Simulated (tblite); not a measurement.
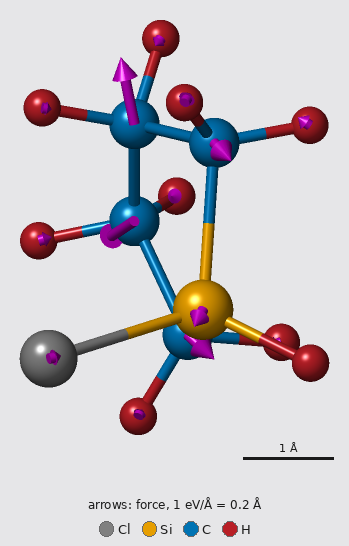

Starting geometry of C₄H₉ClSi with the computed forces as purple arrows. The picture is a ball-and-stick view, seen from a free direction.

These are results of GFN2-xTB geometry optimisation, gas phase in tblite 0.8.0, not measurements. 

**What follows when this structure is relaxed?**

It isn't relaxed: the largest force vector, on a C atom, is 4.51 eV/Å. The final displacements have little in common with the starting forces (cosine between the two patterns 0.08). The largest move after the best rigid fit is that of an H atom, 1.09 Å. By element the largest moves are H 1.09 Å, Cl 0.88 Å, C 0.35 Å, Si 0.16 Å. Among the contacts that change: C–C 1.446 → 1.527 Å, Cl–Si 2.085 → 2.023 Å, C–C 1.478 → 1.532 Å, C–H 1.128 → 1.091 Å. Among the angles between lasting bonds that change: Si–C–H 104.7° → 114.5°, C–C–C 116.5° → 108.1°, Si–C–H 107.5° → 114.7°. Among other motions, torsion angles change about C–C by about 60°, C–Si by about 45°, C–C by about 40°. The energy falls by 0.734 eV in 86 geometry steps. The run took 0.99 s on 1 thread of Arm Neoverse N1, with other jobs on the host.
